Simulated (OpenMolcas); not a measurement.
# C₁₂H₂₂: single-point calculation (part 1 of 2)

C₁₂H₂₂ (bicyclohexyl), SMILES C1CCC(C2CCCCC2)CC1, computed with HF/ANO-XS-MB, RHF, DKH2 (OpenMolcas 26.06).

The geometry comes from this level: GFN2-xTB.

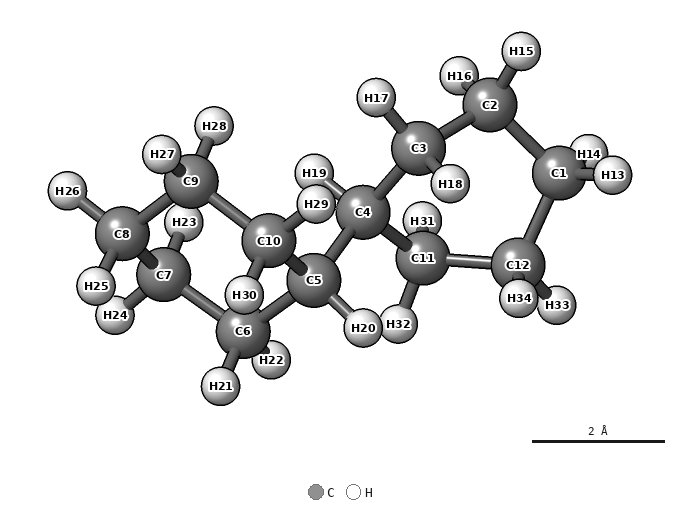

The structure as given in the input (ball-and-stick view, seen at a tilt; atoms are numbered from 1 in the order of the input).

## Key numbers

- outcome: converged
- total energy: −466.250053 hartree
- basis functions: 82
- HOMO: −13.43 eV
- LUMO: 9.48 eV
- dipole moment: 0.10 debye
- hardware: 1 thread of Arm Neoverse V2, 24 GiB of memory available, shared host
- wall time: 7.5 s
- peak memory: 0.46 GiB

## Input
```
* C12H22 Hartree-Fock

&GATEWAY
 COORD
 34
 angstrom
 C       -0.229280       0.877010       3.388190
 C       -0.881400      -0.365850       2.772860
 C       -0.115820      -0.806320       1.529260
 C       -0.284200       0.219830       0.397280
 C        0.827070       0.096750      -0.666690
 C        0.515250       0.894070      -1.942280
 C       -0.617730       0.281060      -2.762160
 C       -0.305720      -1.165970      -3.126910
 C       -0.017340      -1.976830      -1.868560
 C        1.131850      -1.347340      -1.087300
 C       -0.330100       1.640270       0.997980
 C        0.446470       1.726430       2.307500
 H        0.513750       0.579610       4.130690
 H       -0.988360       1.467420       3.904940
 H       -0.904860      -1.175530       3.504750
 H       -1.914430      -0.149970       2.492900
 H       -0.481070      -1.781240       1.203260
 H        0.939220      -0.914070       1.787710
 H       -1.247010       0.028570      -0.083890
 H        1.741540       0.511880      -0.223810
 H        1.417890       0.916930      -2.558650
 H        0.262940       1.927510      -1.699590
 H       -1.550290       0.320810      -2.196450
 H       -0.762760       0.869330      -3.671420
 H        0.569660      -1.193220      -3.780750
 H       -1.144530      -1.603250      -3.673270
 H        0.244170      -3.002430      -2.139870
 H       -0.912980      -2.017430      -1.246490
 H        1.372250      -1.960230      -0.218850
 H        2.018430      -1.332820      -1.727590
 H       -1.366030       1.927440       1.189110
 H        0.078550       2.362960       0.291700
 H        0.507560       2.765600       2.636530
 H        1.467300       1.378980       2.139850
 BASIS
 ANO-XS-MB
 GROUP
 NoSym

&SEWARD
 RELATIVISTIC
 R02E00

&SCF
 PRORBITALS
 1 1
```

Run as:
```bash
export MOLCAS_MEM=1860
pymolcas step1.inp > step1.log
```

## The program's output
```
--- Start Module: gateway ---

                                              &GATEWAY

                       available to each process: 1.9 GB of memory, 1 thread

++    Symmetry information:
      ---------------------

                    Character Table for C1

                             E
                    a        1  x, y, xy, Rz, z, xz, Ry, yz, Rx, I
--

++    Basis set information:
      ----------------------

      Basis set label: C.ANO-XS...2S1P.

      Electronic valence basis set:
      ------------------
      Associated Effective Charge   6.000000 au
      Associated Actual Charge      6.000000 au
      Nuclear Model: Finite nucleus - Gaussian distribution
        Gaussian exponent, Xi/bohr**(-2):  6.80775E+08

      Shell  nPrim  nBasis  Cartesian Spherical Contaminant
         s       8       2        X
         p       4       1        X

      Basis set label: H.ANO-XS...1S.

      Electronic valence basis set:
      ------------------
      Associated Effective Charge   1.000000 au
      Associated Actual Charge      1.000000 au
      Nuclear Model: Finite nucleus - Gaussian distribution
        Gaussian exponent, Xi/bohr**(-2):  2.12482E+09

      Shell  nPrim  nBasis  Cartesian Spherical Contaminant
         s       4       1        X
--

++    Molecular structure info:
      -------------------------

                    ************************************************
                    **** Cartesian Coordinates / bohr, angstrom ****
                    ************************************************

     Center  Label                x              y              z                     x              y              z
        1      C1              -0.433276       1.657309       6.402751             -0.229280       0.877010       3.388190
        2      C2              -1.665605      -0.691356       5.239946             -0.881400      -0.365850       2.772860
        3      C3              -0.218868      -1.523724       2.889883             -0.115820      -0.806320       1.529260
        4      C4              -0.537060       0.415418       0.750750             -0.284200       0.219830       0.397280
        5      C5               1.562936       0.182831      -1.259862              0.827070       0.096750      -0.666690
        6      C6               0.973681       1.689547      -3.670377              0.515250       0.894070      -1.942280
        7      C7              -1.167341       0.531126      -5.219726             -0.617730       0.281060      -2.762160
        8      C8              -0.577727      -2.203364      -5.909004             -0.305720      -1.165970      -3.126910
        9      C9              -0.032768      -3.735667      -3.531067             -0.017340      -1.976830      -1.868560
       10      C10              2.138887      -2.546104      -2.054699              1.131850      -1.347340      -1.087300
       11      C11             -0.623799       3.099661       1.885909             -0.330100       1.640270       0.997980
       12      C12              0.843706       3.262480       4.360543              0.446470       1.726430       2.307500
       13      H13              0.970847       1.095304       7.805873              0.513750       0.579610       4.130690
       14      H14             -1.867730       2.773022       7.379267             -0.988360       1.467420       3.904940
       15      H15             -1.709938      -2.221430       6.623018             -0.904860      -1.175530       3.504750
       16      H16             -3.617748      -0.283402       4.710898             -1.914430      -0.149970       2.492900
       17      H17             -0.909091      -3.366056       2.273832             -0.481070      -1.781240       1.203260
       18      H18              1.774869      -1.727342       3.378282              0.939220      -0.914070       1.787710
       19      H19             -2.356507       0.053989      -0.158529             -1.247010       0.028570      -0.083890
       20      H20              3.291034       0.967313      -0.422940              1.741540       0.511880      -0.223810
       21      H21              2.679424       1.732747      -4.835148              1.417890       0.916930      -2.558650
       22      H22              0.496885       3.642466      -3.211760              0.262940       1.927510      -1.699590
       23      H23             -2.929624       0.606243      -4.150689             -1.550290       0.320810      -2.196450
       24      H24             -1.441407       1.642796      -6.937978             -0.762760       0.869330      -3.671420
       25      H25              1.076501      -2.254859      -7.144582              0.569660      -1.193220      -3.780750
       26      H26             -2.162848      -3.029703      -6.941474             -1.144530      -1.603250      -3.673270
       27      H27              0.461414      -5.673770      -4.043768              0.244170      -3.002430      -2.139870
       28      H28             -1.725282      -3.812390      -2.355525             -0.912980      -2.017430      -1.246490
       29      H29              2.593177      -3.704298      -0.413567              1.372250      -1.960230      -0.218850
       30      H30              3.814280      -2.518665      -3.264672              2.018430      -1.332820      -1.727590
       31      H31             -2.581423       3.642334       2.247092             -1.366030       1.927440       1.189110
       32      H32              0.148438       4.465347       0.551233              0.078550       2.362960       0.291700
       33      H33              0.959149       5.226227       4.982320              0.507560       2.765600       2.636530
       34      H34              2.772795       2.605895       4.043730              1.467300       1.378980       2.139850

                    *************************************************
                    **** InterNuclear Distances / bohr, angstrom ****
                    *************************************************

     Atom centers         bohr        angstrom
   29 H29      10 C10     2.059396        1.089785
   32 H32      11 C11     2.059808        1.090003
   17 H17       3 C3      2.061580        1.090941
   22 H22       6 C6      2.061930        1.091126
   28 H28       9 C9      2.062132        1.091233
   34 H34      12 C12     2.062246        1.091294
   23 H23       7 C7      2.062553        1.091456
   18 H18       3 C3      2.062760        1.091566
   14 H14       1 C1      2.063002        1.091694
   15 H15       2 C2
   13 H13       1 C1      2.063047        1.091717
   33 H33      12 C12
   16 H16       2 C2      2.063294        1.091848
   31 H31      11 C11
   26 H26       8 C8      2.064326        1.092394
   24 H24       7 C7      2.064779        1.092634
   27 H27       9 C9
   25 H25       8 C8      2.065376        1.092950
   19 H19       4 C4      2.065867        1.093210
   21 H21       6 C6      2.065941        1.093249
   30 H30      10 C10     2.066816        1.093712
   20 H20       5 C5      2.074168        1.097602
    9 C9        8 C8      2.880888        1.524500
    8 C8        7 C7      2.881004        1.524562
   12 C12      11 C11     2.881648        1.524902
    3 C3        2 C2      2.882478        1.525342
   10 C10       9 C9      2.882847        1.525537
    7 C7        6 C6      2.885549        1.526967
   12 C12       1 C1      2.894455        1.531680
    2 C2        1 C1      2.896028        1.532512
   10 C10       5 C5      2.900098        1.534666
    6 C6        5 C5      2.903102        1.536255
    4 C4        3 C3      2.904721        1.537112
   11 C11       4 C4      2.915693        1.542918
    5 C5        4 C4      2.916615        1.543406
   32 H32      31 H31     3.317443        1.755515
   30 H30      29 H29     3.320485        1.757125
   34 H34      33 H33     3.322108        1.757984
   22 H22      21 H21     3.323536        1.758740
   16 H16      15 H15     3.324439        1.759217
   14 H14      13 H13     3.324793        1.759404
   24 H24      23 H23     3.325389        1.759720
   28 H28      27 H27     3.331148        1.762767
   18 H18      17 H17     3.332991        1.763743
   26 H26      25 H25     3.336918        1.765821
   32 H32      22 H22     3.867643        2.046669
   20 H20      10 C10     4.041556        2.138700
   20 H20       4 C4      4.041836        2.138847
   31 H31      12 C12     4.042582        2.139242
   19 H19       3 C3      4.043698        2.139833
   30 H30       9 C9      4.043741        2.139855
   18 H18       2 C2      4.046716        2.141430
   30 H30       5 C5      4.047949        2.142083
   21 H21       7 C7      4.048381        2.142311
   16 H16       3 C3      4.050541        2.143454
   21 H21       5 C5      4.053573        2.145059
   34 H34      11 C11     4.054238        2.145411
   20 H20       6 C6      4.054330        2.145459
   32 H32      12 C12     4.054766        2.145690
   19 H19      11 C11     4.056861        2.146798
   25 H25       9 C9      4.059651        2.148275
   22 H22       7 C7      4.059804        2.148356
   25 H25       7 C7      4.062218        2.149633
   24 H24       6 C6      4.063503        2.150313
   23 H23       8 C8      4.064109        2.150634
   17 H17       2 C2      4.064992        2.151101
   28 H28       8 C8      4.066087        2.151680
   27 H27      10 C10     4.068490        2.152952
   23 H23      19 H19     4.070723        2.154134
   13 H13      12 C12     4.072237        2.154935
   19 H19       5 C5      4.073275        2.155484
   24 H24       8 C8      4.074025        2.155881
   27 H27       8 C8      4.074634        2.156203
   29 H29       9 C9      4.076196        2.157030
   33 H33      11 C11     4.076244        2.157055
   14 H14       2 C2      4.076698        2.157296
   28 H28      10 C10     4.077472        2.157705
   26 H26       7 C7      4.078598        2.158301
   23 H23       6 C6      4.079220        2.158630
   15 H15       3 C3      4.079997        2.159042
   26 H26       9 C9      4.082463        2.160347
   33 H33       1 C1      4.085786        2.162105
   14 H14      12 C12     4.087071        2.162785
   15 H15       1 C1      4.089376        2.164004
   13 H13       2 C2      4.089867        2.164264
   34 H34       1 C1      4.091905        2.165343
   17 H17       4 C4      4.093621        2.166251
   16 H16       1 C1      4.095069        2.167017
   31 H31       4 C4      4.102614        2.171010
   18 H18       4 C4      4.103701        2.171585
   29 H29       5 C5      4.109426        2.174615
   32 H32       4 C4      4.112376        2.176176
   22 H22       5 C5      4.112839        2.176421
   31 H31      19 H19     4.325947        2.289192
   29 H29      18 H18     4.353860        2.303964
   16 H16      14 H14     4.418652        2.338250
   15 H15      13 H13     4.425661        2.341959
   29 H29      17 H17     4.427459        2.342910
   34 H34      13 H13     4.436509        2.347700
   19 H19      17 H17     4.439381        2.349219
   33 H33      14 H14     4.444639        2.352002
   28 H28      19 H19     4.491562        2.376832
   34 H34      18 H18     4.496178        2.379275
   21 H21      20 H20     4.519683        2.391713
   30 H30      20 H20     4.527833        2.396026
   17 H17      15 H15     4.568035        2.417300
   33 H33      32 H32     4.568448        2.417519
   24 H24      21 H21     4.627228        2.448624
   25 H25      24 H24     4.644810        2.457928
   26 H26      23 H23     4.647207        2.459196
   29 H29      27 H27     4.647752        2.459484
   24 H24      22 H22     4.651920        2.461690
   27 H27      25 H25     4.656429        2.464076
   30 H30      27 H27     4.669410        2.470945
   30 H30      21 H21     4.672129        2.472384
   28 H28      26 H26     4.672793        2.472736
   23 H23      22 H22     4.673457        2.473087
   10 C10       6 C6      4.680690        2.476914
   27 H27      26 H26     4.719592        2.497500
   28 H28      17 H17     4.721899        2.498721
   29 H29      20 H20     4.723456        2.499545
    9 C9        7 C7      4.726981        2.501411
   26 H26      24 H24     4.727868        2.501880
   10 C10       8 C8      4.727909        2.501902
   29 H29      28 H28     4.736240        2.506310
    3 C3        1 C1      4.743963        2.510397
   11 C11       1 C1      4.745371        2.511142
   33 H33      31 H31     4.746139        2.511549
   34 H34      32 H32     4.747879        2.512469
   11 C11       3 C3      4.748434        2.512763
   31 H31      16 H16     4.749286        2.513214
    8 C8        6 C6      4.751113        2.514181
   30 H30      25 H25     4.755915        2.516722
    4 C4        2 C2      4.759353        2.518541
   12 C12       2 C2      4.764747        2.521395
   22 H22      20 H20     4.768777        2.523528
   17 H17      16 H16     4.772722        2.525616
   34 H34      20 H20     4.785882        2.532579
   18 H18      15 H15     4.787098        2.533223
   12 C12       4 C4      4.800300        2.540209
    9 C9        5 C5      4.802007        2.541113
   32 H32      20 H20     4.802204        2.541217
   11 C11       5 C5      4.815140        2.548063
    7 C7        5 C5      4.822473        2.551943
    5 C5        3 C3      4.827787        2.554755
    6 C6        4 C4      4.842738        2.562667
   29 H29       3 C3      4.855438        2.569387
   32 H32       5 C5      4.860125        2.571867
   10 C10       4 C4      4.878714        2.581704
   25 H25      21 H21     4.878918        2.581812
   20 H20      18 H18     4.899919        2.592926
   28 H28      23 H23     4.919082        2.603066
   33 H33      13 H13     5.003710        2.647849
   20 H20      11 C11     5.020319        2.656638
   18 H18       5 C5      5.020563        2.656768
   19 H19      16 H16     5.041417        2.667803
   18 H18       1 C1      5.047690        2.671123
   15 H15      14 H14     5.053846        2.674380
   16 H16       4 C4      5.065744        2.680676
   31 H31       1 C1      5.081767        2.689155
   30 H30       6 C6      5.093392        2.695307
   19 H19       6 C6      5.108648        2.703380
   12 C12       3 C3      5.118560        2.708625
   32 H32       6 C6      5.119383        2.709061
   32 H32      19 H19     5.122362        2.710637
   21 H21      10 C10     5.131436        2.715439
   30 H30       8 C8      5.136305        2.718016
   34 H34       4 C4      5.157232        2.729090
   11 C11       2 C2      5.167856        2.734712
   18 H18      12 C12     5.170128        2.735914
   25 H25      10 C10     5.207724        2.755809
   22 H22       4 C4      5.213863        2.759057
   21 H21       8 C8      5.220648        2.762648
   19 H19       7 C7      5.220871        2.762766
   34 H34       3 C3      5.228304        2.766699
   28 H28       7 C7      5.232694        2.769022
   22 H22      11 C11     5.247551        2.776884
   31 H31      14 H14     5.253978        2.780285
   23 H23       9 C9      5.256224        2.781474
   25 H25       6 C6      5.257282        2.782034
   28 H28       5 C5      5.289106        2.798875
   29 H29       4 C4      5.303403        2.806440
   18 H18      13 H13     5.312000        2.810989
   16 H16      11 C11     5.328172        2.819547
   31 H31       2 C2      5.345724        2.828835
   17 H17      10 C10     5.357114        2.834862
   23 H23       5 C5      5.359034        2.835879
   28 H28       4 C4      5.379143        2.846520
   20 H20       3 C3      5.431341        2.874142
   23 H23       4 C4      5.457553        2.888012
   19 H19       2 C2      5.493307        2.906933
   18 H18      10 C10     5.506375        2.913848
   22 H22      19 H19     5.508287        2.914860
   10 C10       7 C7      5.515240        2.918539
    9 C9        6 C6      5.519538        2.920814
   19 H19      10 C10     5.528518        2.925566
   10 C10       3 C3      5.572536        2.948859
   19 H19       9 C9      5.579899        2.952755
   17 H17       5 C5      5.585025        2.955468
   18 H18      11 C11     5.592919        2.959645
   14 H14      11 C11     5.641901        2.985565
    8 C8        5 C5      5.647202        2.988370
   34 H34       2 C2      5.657048        2.993581
--

            Nuclear Potential Energy            778.38691407 au

--- Stop Module: gateway /rc=_RC_ALL_IS_WELL_ ---

--- Start Module: seward ---

                                              &SEWARD

                       available to each process: 1.9 GB of memory, 1 thread
```
